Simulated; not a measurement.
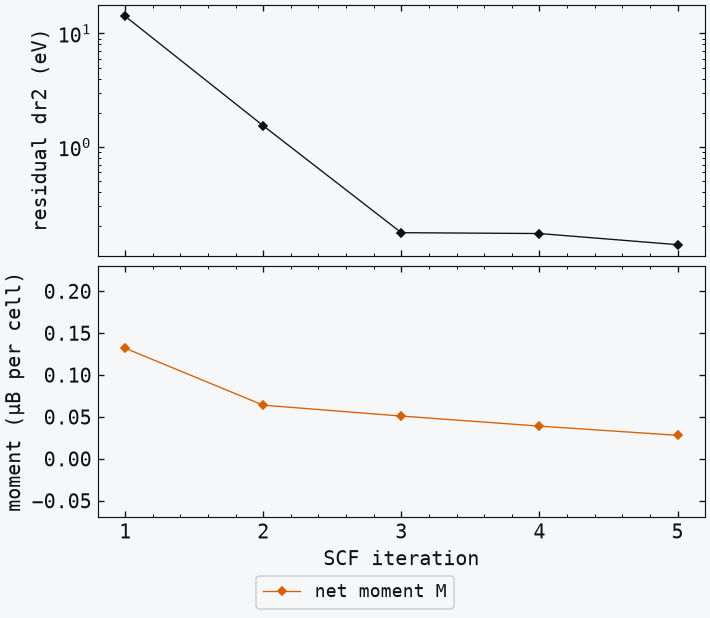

The plot shows the SCF iterations of a calculation: density residual dr2, magnetic moments. dr2 is the charge part; the magnetisation has a residual of its own.

CuSn4 (5 atoms in the cell), run with an electronic-structure code.

```
crystal:
  lattice:
    - [-4.2761534247, 4.2761534247, 1.681938417]
    - [4.2761534247, -4.2761534247, 1.681938417]
    - [4.2761534247, 4.2761534247, -1.681938417]
  atoms:
    - { symbol: Cu, position: [0.0, 0.0, 0.0], spin: 0.2 }
    - { symbol: Sn, position: [0.2343127454, 0.5475121543, 0.7818248998], spin: 0.2 }
    - { symbol: Sn, position: [0.7656872546, 0.4524878457, 0.2181751002], spin: 0.2 }
    - { symbol: Sn, position: [0.4524878457, 0.2343127454, 0.6868005911], spin: 0.2 }
    - { symbol: Sn, position: [0.5475121543, 0.7656872546, 0.3131994089], spin: 0.2 }
  symmetry: { detect: false }
basis:
  ecutwfc: 420
kpoints:
  mp_grid: { grid: [10, 10, 10] }
hamiltonian:
  xc: pbe
scf:
  occupations: { method: gaussian, width: 0.1 }
output:
  forces: true
  eigenvalues: true
  stress: true
magnetization:
  spin_polarized: true
```

Run as:
```bash
dft run input.yaml --threads 1 --pin off --max-ram 2560MiB --backend cpu --events-out ev --progress --plain --runs-dir out
```

### Was self-consistency reached?

It did not finish: the time limit cut it off after 5 iterations. The residual goes from 14 at the first step to 0.14 at the last. From the first spectrum the program read the system as a metal and chose the Kerker preconditioner.

### How do the moments develop?

The net moment goes from 0.13 to 0.03 μB per cell, though in an unconverged run this needn't be final.

Run time: the run behind this (5 atoms in its input) was stopped at its time limit after 6.8 min of wall time on one thread of Arm Neoverse V2, with a peak memory of 2.2 GiB. The host was shared, so the time is rough. The program was a development build.
